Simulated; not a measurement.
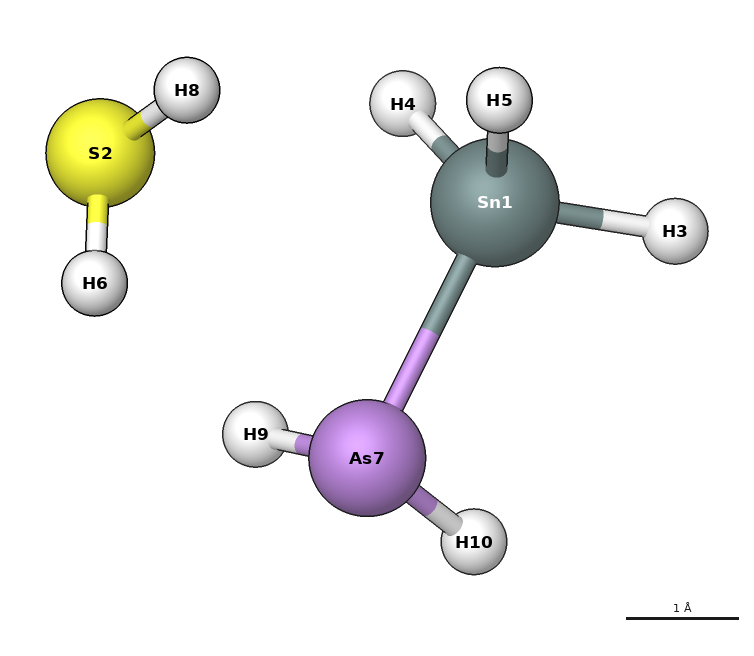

The geometry was computed by an optimisation with PBE0-D4/def2-TZVP.

Give these bond angles: H3–Sn1–As7, H4–Sn1–As7, H5–Sn1–As7, Sn1–As7–H9, Sn1–As7–H10.

```json
{"angle": "H3–Sn1–As7", "degrees": "109.7"}
{"angle": "H4–Sn1–As7", "degrees": "112.0"}
{"angle": "H5–Sn1–As7", "degrees": "108.9"}
{"angle": "Sn1–As7–H9", "degrees": "91.6"}
{"angle": "Sn1–As7–H10", "degrees": "92.6"}
```

Run time: the PBE0-D4/def2-TZVP run behind this (10 atoms in its input) took 1.7 min (wall time) on 8 threads of Arm Neoverse V2. The host was shared with other jobs. The program was a development build.
